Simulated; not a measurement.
# SiH₂Cl₂: nudged elastic band

SiH₂Cl₂, computed with RKS PBE0-D4/def2-SVP.

It belongs to a series of runs on one base structure; here: band between the two ends. Figures and captions count atoms from 1; the log counts them from 0 in places.

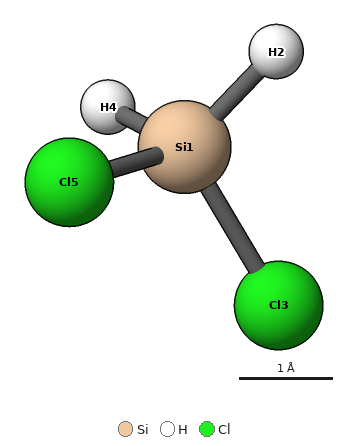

*The starting structure (ball-and-stick view, seen at a tilt; atoms are numbered from 1 in the order of the input).*

Bond lengths as drawn: Cl–Si 2.06 Å and H–Si 1.48 Å.

## The input
```yaml
crystal:
  periodic: [false, false, false]
  atoms:
    - { symbol: Si, position_ang: [0.177483, -0.006961, 0.244885] }
    - { symbol: H, position_ang: [-0.063568, -0.029493, 1.708923] }
    - { symbol: Cl, position_ang: [2.206381, -0.036794, -0.084156] }
    - { symbol: H, position_ang: [-0.391245, 1.198867, -0.405594] }
    - { symbol: Cl, position_ang: [-0.692852, -1.67232, -0.589156] }
basis:
  gaussian: { orbitals: def2-SVP }
hamiltonian:
  xc: pbe0
  dispersion: d4
neb:
  order_check: false
  images: 5
  f_tol: 0.05
  max_iterations: 60
  final_atoms:
    - { symbol: Si, position_ang: [-0.89190061, 0.24852893, 0.02819704] }
    - { symbol: H, position_ang: [1.50836051, -0.30465528, 2.03957534] }
    - { symbol: Cl, position_ang: [1.74445234, 0.14028303, 0.85246941] }
    - { symbol: H, position_ang: [-0.23133336, 1.00836975, -1.12969044] }
    - { symbol: Cl, position_ang: [-0.89337988, -1.63922744, -0.91564935] }
  initial_path:
    images:
      - { positions_ang: [[0.177483, -0.006961, 0.244885], [-0.063568, -0.029493, 1.708923], [2.206381, -0.036794, -0.084156], [-0.391245, 1.198867, -0.405594], [-0.692852, -1.67232, -0.589156]] }
      - { positions_ang: [[0.11838411, -0.00471538, 0.16312253], [0.17760161, -0.0196748, 1.64687857], [2.22551812, -0.02378237, 0.12792283], [-0.49017888, 1.19609535, -0.4328546], [-0.79512596, -1.6946238, -0.63016734]] }
      - { positions_ang: [[0.05928522, -0.00246976, 0.08136007], [0.41877122, -0.00985659, 1.58483415], [2.24465525, -0.01077074, 0.34000167], [-0.58911276, 1.1933237, -0.4601152], [-0.89739993, -1.7169276, -0.67117868]] }
      - { positions_ang: [[0.00018634, -0.00022415, -0.0004024], [0.65994083, -3.839e-05, 1.52278972], [2.26379237, 0.00224088, 0.5520805], [-0.68804664, 1.19055206, -0.4873758], [-0.99967389, -1.7392314, -0.71219002]] }
      - { positions_ang: [[-0.29717598, 0.08269355, 0.00913075], [0.94274739, -0.10157735, 1.69505159], [2.09067903, 0.04825493, 0.65221014], [-0.53580888, 1.12982462, -0.70148068], [-0.96424256, -1.70589675, -0.7800098]] }
      - { positions_ang: [[-0.5945383, 0.16561124, 0.01866389], [1.22555395, -0.20311632, 1.86731347], [1.91756569, 0.09426898, 0.75233977], [-0.38357112, 1.06909719, -0.91558556], [-0.92881122, -1.67256209, -0.84782957]] }
      - { positions_ang: [[-0.89190061, 0.24852893, 0.02819704], [1.50836051, -0.30465528, 2.03957534], [1.74445234, 0.14028303, 0.85246941], [-0.23133336, 1.00836975, -1.12969044], [-0.89337988, -1.63922744, -0.91564935]] }
```

Hardware: 1 thread of Arm Neoverse V2, 24 GiB of memory available, shared host.

Command:
```bash
dft run input.yaml --threads 1 --pin off --max-ram 2048MiB --backend cpu --events-out ev --progress --plain --runs-dir out
```

## Log
```
Engine: dft, aarch64-unknown-linux-gnu
Functional definition: PBE0
  parameter a = 0.25
  parameter kappa = 0.804
  parameter beta = 0.06672455060314922
  exchange = (1 - a)*pbe_x(kappa = kappa, mu = beta*pi^2/3) + a*exact_x
  correlation = pbe_c(beta = beta)
629 factors; integrals over basis functions are off by at most 1.5e-4 eV
mean field evaluation 1: about -32935.7840 eV, gradient 1.1e1 eV
mean field evaluation 2: about -32935.8763 eV, gradient 8.7e0 eV
mean field evaluation 4: about -32936.0664 eV, gradient 2.1e-1 eV
mean field evaluation 8: about -32936.0674 eV, gradient 5.7e-3 eV
mean field -32936.06736426 eV, -1210.3781507684 hartree, gradient 2.5e-5 eV, S^2 0.000000; 0 other end points of the search recorded, 0 dependent functions left out
the calculation of the forces begins
reference -32936.06738336 eV, -1210.3781514701 hartree; 25, 25 occupied and 39, 39 virtual orbitals, 629 factors
631 factors; integrals over basis functions are off by at most 1.1e-3 eV
mean field evaluation 16: about -32933.3270 eV, gradient 1.7e0 eV
mean field -32933.33790673 eV, -1210.2778450542 hartree, gradient 4.7e-5 eV, S^2 0.000000; 0 other end points of the search recorded, 0 dependent functions left out
[... from here on the field's lines of each further geometry are left out, up to the last ...]
NEB iter   1: max|band force component| = 6.849e0 eV/Å  barrier→ = 4.5538 eV  barrier← = 1.8276 eV  Δτ_max = 0.1846 Å  (161 SCF iters)
NEB iter   2: max|band force component| = 3.271e0 eV/Å  barrier→ = 3.5240 eV  barrier← = 0.7978 eV  Δτ_max = 0.1815 Å  (128 SCF iters)
NEB iter   3: max|band force component| = 1.962e0 eV/Å  barrier→ = 3.2328 eV  barrier← = 0.5066 eV  Δτ_max = 0.2000 Å  (126 SCF iters)
NEB iter   4: max|band force component| = 3.955e0 eV/Å  barrier→ = 3.2248 eV  barrier← = 0.4986 eV  Δτ_max = 0.0991 Å  (129 SCF iters)
NEB iter   5: max|band force component| = 6.833e-1 eV/Å  barrier→ = 3.0553 eV  barrier← = 0.3291 eV  Δτ_max = 0.0984 Å  (118 SCF iters)
NEB iter   6: max|band force component| = 3.864e-1 eV/Å  barrier→ = 2.9916 eV  barrier← = 0.2654 eV  CI = image 3  Δτ_max = 0.0314 Å  (119 SCF iters)
NEB iter   7: max|band force component| = 1.670e-1 eV/Å  barrier→ = 2.9924 eV  barrier← = 0.2662 eV  CI = image 3  Δτ_max = 0.0175 Å  (114 SCF iters)
NEB iter   8: max|band force component| = 6.919e-2 eV/Å  barrier→ = 2.9930 eV  barrier← = 0.2668 eV  CI = image 3  Δτ_max = 0.0063 Å  (111 SCF iters)
the calculation of the forces begins
reference -32933.29177469 eV, -1210.2761497329 hartree; 25, 25 occupied and 39, 39 virtual orbitals, 631 factors
631 factors; integrals over basis functions are off by at most 7.0e-4 eV
mean field -32933.07039635 eV, -1210.2680142290 hartree, gradient 1.2e-5 eV, S^2 0.000000; 1 other end points of the search recorded, 0 dependent functions left out
the calculation of the forces begins
reference -32933.07041574 eV, -1210.2680149415 hartree; 25, 25 occupied and 39, 39 virtual orbitals, 631 factors
NEB iter   9: max|band force component| = 3.036e-2 eV/Å  barrier→ = 2.9925 eV  barrier← = 0.2663 eV  CI = image 3  Δτ_max = 0.0000 Å  (228 SCF iters)
```

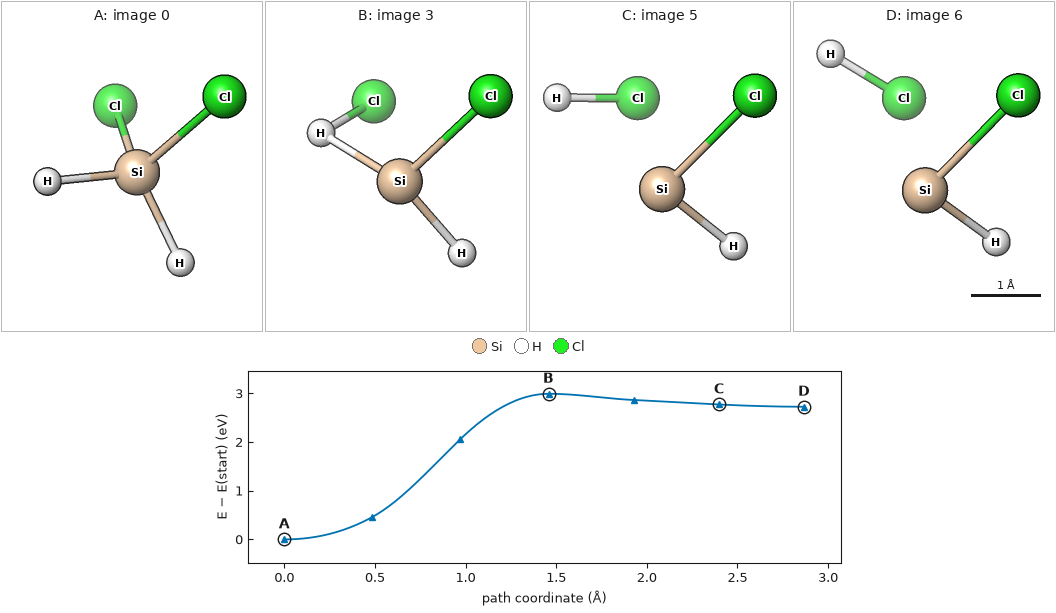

*Images of the last band (counted from 0; ball-and-stick, seen at a tilt) above the energy along the path; the line is a cubic interpolation that uses the forces.*

The highest image is number 3, 2.993 eV above the start and 0.266 eV above the end (the climbing image); the end lies 2.726 eV above the start. The path is 2.87 Å long. The band converged in 9 iterations.

```
Total energy: -32933.17778974 eV, -1210.2719608632 hartree
Atom 0 at    -0.445957     0.010852     0.362988 Å, force     0.003881     0.014146    -0.002591 eV/Å
Atom 1 at     0.898583    -0.040467     1.410433 Å, force    -0.018794    -0.006139     0.003444 eV/Å
Atom 2 at     2.116410     0.022146     0.532810 Å, force     0.028984     0.002132    -0.001965 eV/Å
Atom 3 at    -0.458856     1.122960    -0.652911 Å, force    -0.009383    -0.006864     0.002406 eV/Å
Atom 4 at    -0.873981    -1.662192    -0.778418 Å, force    -0.004687    -0.003276    -0.001294 eV/Å
Dipole moment:    -0.191988     0.191361     0.127623 e Å
this run last wrote the band of iteration 9 to [file]
```

## The last band as extended XYZ (Å, eV, eV/Å)
```
5
Properties=species:S:1:pos:R:3:forces:R:3 image=0 energy=-32936.17029
Si    0.1775   -0.0070    0.2449   -0.0033  -0.0059   0.0090
H    -0.0636   -0.0295    1.7089   -0.0006   0.0012  -0.0129
Cl    2.2064   -0.0368   -0.0842   -0.0052   0.0003  -0.0023
H    -0.3912    1.1989   -0.4056    0.0039  -0.0016   0.0027
Cl   -0.6929   -1.6723   -0.5892    0.0052   0.0058   0.0034
5
Properties=species:S:1:pos:R:3:forces:R:3 image=1 energy=-32935.70974
Si    0.0827   -0.0139    0.2271    1.0516  -0.0214  -0.2282
H     0.2768   -0.0411    1.6806   -1.4530  -0.0046   0.5063
Cl    2.1652    0.0056    0.1611    0.1953  -0.0754  -0.9322
H    -0.4729    1.1444   -0.5258    0.0198   0.0357   0.3622
Cl   -0.8156   -1.6417   -0.6680    0.1863   0.0658   0.2919
5
Properties=species:S:1:pos:R:3:forces:R:3 image=2 energy=-32934.10885
Si   -0.1512   -0.0092    0.2840    2.2125  -0.1327  -0.5748
H     0.6115   -0.0435    1.5634   -2.1419  -0.0415   1.1400
Cl    2.1230    0.0210    0.3575    0.0829  -0.0288  -1.3487
H    -0.4823    1.1393   -0.6003   -0.1859   0.1335   0.4027
Cl   -0.8649   -1.6543   -0.7297    0.0324   0.0694   0.3807
5
Properties=species:S:1:pos:R:3:forces:R:3 image=3 energy=-32933.17777
Si   -0.4460    0.0109    0.3630    0.0039   0.0141  -0.0026
H     0.8986   -0.0405    1.4104   -0.0188  -0.0061   0.0034
Cl    2.1164    0.0221    0.5328    0.0290   0.0021  -0.0020
H    -0.4589    1.1230   -0.6529   -0.0094  -0.0069   0.0024
Cl   -0.8740   -1.6622   -0.7784   -0.0047  -0.0033  -0.0013
5
Properties=species:S:1:pos:R:3:forces:R:3 image=4 energy=-32933.30520
Si   -0.6935    0.0562    0.2862   -0.0993   0.0265  -0.0169
H     1.1450   -0.0276    1.5928    0.1258  -0.0053   0.0644
Cl    2.1281    0.0091    0.7250    0.0125   0.0064   0.0344
H    -0.4288    1.0641   -0.8294   -0.0198  -0.0263  -0.0391
Cl   -0.9145   -1.6485   -0.8996   -0.0192  -0.0013  -0.0429
5
Properties=species:S:1:pos:R:3:forces:R:3 image=5 energy=-32933.39734
Si   -0.7961    0.1281    0.1506   -0.0495   0.0191  -0.0306
H     1.3520   -0.0685    1.9194    0.1241  -0.0234   0.1297
Cl    1.9455   -0.0056    0.7775   -0.0674   0.0124  -0.0270
H    -0.3485    1.0403   -0.9936   -0.0052  -0.0027  -0.0484
Cl   -0.9167   -1.6410   -0.9790   -0.0020  -0.0054  -0.0236
5
Properties=species:S:1:pos:R:3:forces:R:3 image=6 energy=-32933.44410
Si   -0.8919    0.2485    0.0282   -0.0073   0.0013   0.0064
H     1.5084   -0.3047    2.0396   -0.0033  -0.0044   0.0074
Cl    1.7445    0.1403    0.8525    0.0063   0.0035  -0.0076
H    -0.2313    1.0084   -1.1297    0.0027   0.0028  -0.0056
Cl   -0.8934   -1.6392   -0.9156    0.0015  -0.0031  -0.0006
```

## Summary

```csv
quantity,value
outcome,converged
"highest image above the start",2.993 eV
"highest image above the end",0.266 eV
wall time,77 s
peak memory,0.12 GiB
```

## Notes

Whether the highest image is a saddle point, and of what order, was not checked.
